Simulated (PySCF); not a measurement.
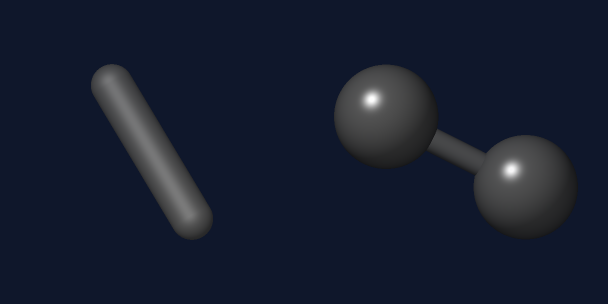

(Drawn from a calculation with PySCF.)

Two views of one molecule. Colours: carbon dark grey.

What does the picture show?

Formula C₂. The point group is D∞h.

The PBE0-D3(BJ)/def2-SVP geometry optimisation behind this (2 atoms in its input) needed 1.2 s (wall time) on one thread of Arm Neoverse V2, with a peak memory of 0.22 GiB. The host was shared with other jobs, which can slow a run.
